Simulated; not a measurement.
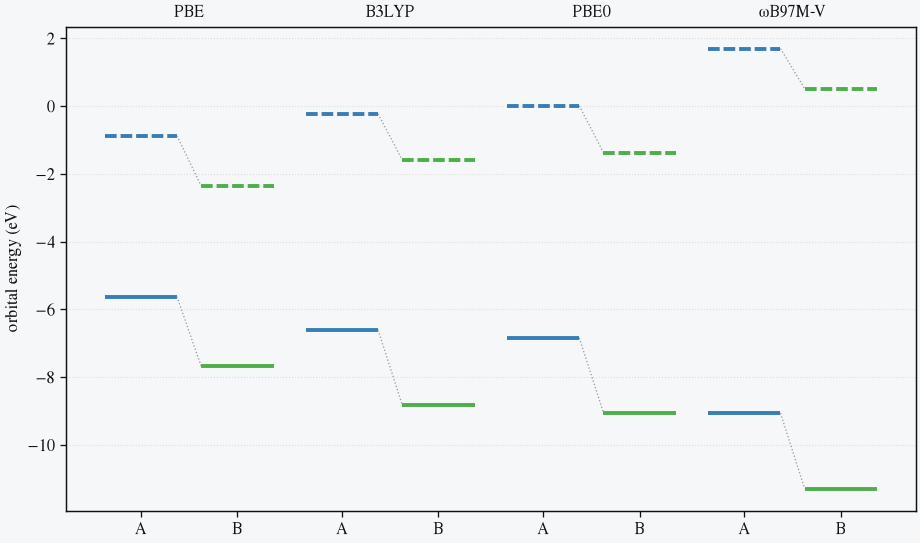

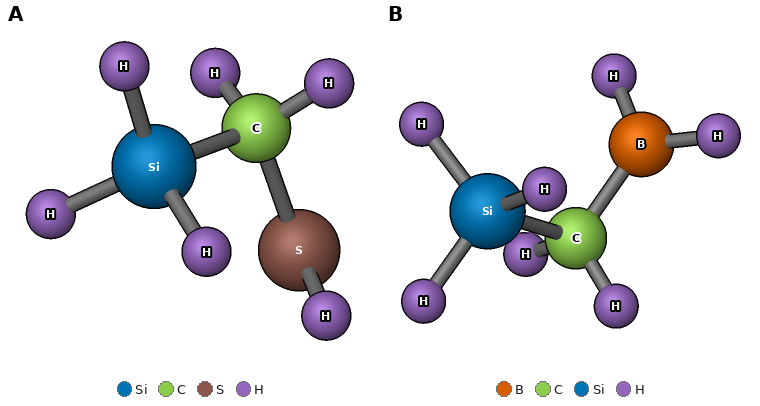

One change: A, CH₆SSi (SMILES [SiH3]CS), becomes B, CH₇BSi (SMILES BC[SiH3]). SH on C is replaced by BH₂. HOMO (solid) and LUMO (dashed) computed in def2-TZVPP at PBE0-D4/def2-TZVP geometries, both minima by their frequencies, gas phase. Empty levels above zero depend strongly on the basis.

Question: What does the change do to HOMO and LUMO?

Answer: PBE: the HOMO falls by 2.04 eV, the LUMO falls by 1.47 eV, and the separation goes from 4.75 to 5.32 eV. B3LYP: the HOMO falls by 2.21 eV, the LUMO falls by 1.36 eV, and the separation goes from 6.38 to 7.24 eV. PBE0: the HOMO falls by 2.20 eV, the LUMO falls by 1.38 eV, and the separation goes from 6.85 to 7.68 eV. ωB97M-V: the HOMO falls by 2.23 eV, the LUMO falls by 1.18 eV, and the separation goes from 10.76 to 11.81 eV.

Question: Do the functionals agree on the effect?

Answer: They agree on the direction for both levels; the HOMO shift lies between −2.23 and −2.04 eV and the LUMO shift between −1.47 and −1.18 eV, while the separations themselves differ by up to 6.5 eV between functionals.
